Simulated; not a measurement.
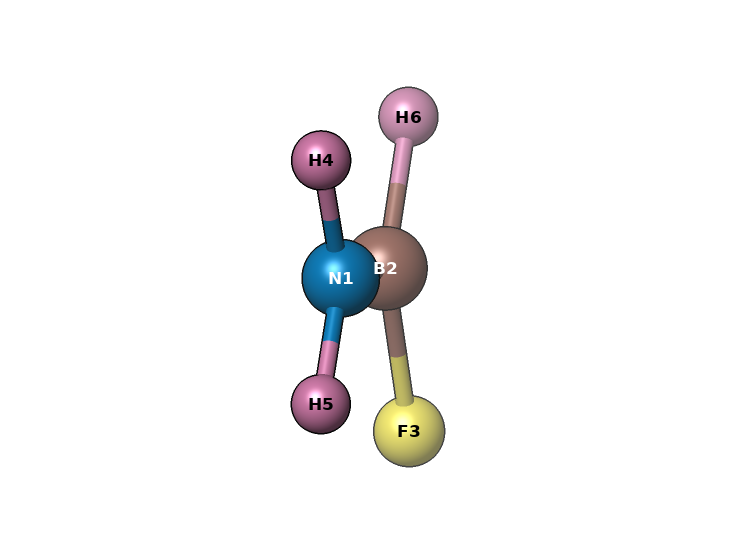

Figure made from data computed with an electronic-structure code.

B2 lies behind N1. The molecule seen a little off the N1–B2 bond, N1 in front. Distant atoms are faded towards the background colour. Geometry: moved along internal coordinates away from the minimum.

What is the torsion angle H4–N1–B2–F3? The sign is positive where the front bond must turn clockwise to cover the back bond.

180°, antiperiplanar (anti).

Run time: the run behind this (6 atoms in its input) needed 1.7 s (wall time) on 2 threads (processor not recorded). The program was a development build.
